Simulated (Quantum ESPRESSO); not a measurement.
# How the atoms of GeCl₂ vibrate

GeCl₂, trigonal, space group P3̄m1 (No. 164), a = 3.851 Å and c = 6.237 Å. The arrows show how the atoms move in two of the vibrations at the zone centre; half a period later all arrows turn round. Modes computed with PBEsol in Quantum ESPRESSO (a plane-wave cutoff of 612 eV and 9 × 9 × 4 k-points), at the computed lattice constants.

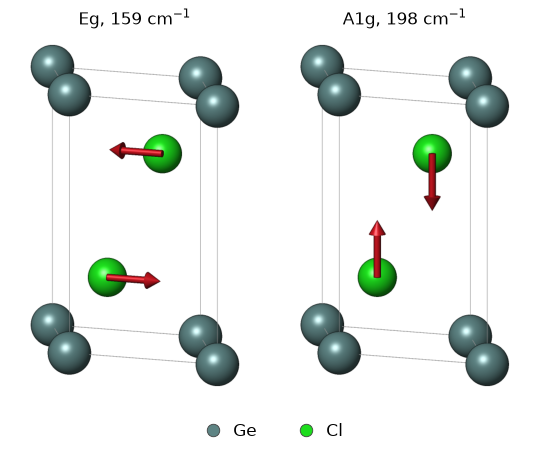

The Eg mode at 159 cm⁻¹ is twofold, so the motion can also point elsewhere; in it only Cl atoms move. It absorbs no infrared light. The A1g mode at 198 cm⁻¹: the Ge atom stays at rest and the Cl atoms move. It absorbs no infrared light.

The structure was drawn up for calculations; no measured crystal of this kind stands behind it. Its layers are held together partly by dispersion forces, which PBEsol leaves out, so spacings and soft modes between them are uncertain.

Measured cost of this study's runs, whether or not they are used above (PBEsol, GeCl2, 3 atoms, k-mesh 9×9×4, cutoff 45 Ry), on shared hosts:

| program | run | hardware | wall time |
| --- | --- | --- | --- |
| Quantum ESPRESSO's pw.x | SCF | 4 MPI ranks of Arm Neoverse V1 | 13 s |
| Quantum ESPRESSO's ph.x | phonons by linear response | 4 MPI ranks of Arm Neoverse V1 | 5.9 min |
| Quantum ESPRESSO's dynmat.x | zone-centre modes, IR and Raman | 1 thread of Arm Neoverse V1 | 0.45 s |

Each time is that of one step. Some steps read the files of earlier runs, which need not all be listed here.

[This study's Quantum ESPRESSO runs used version 7.5.]
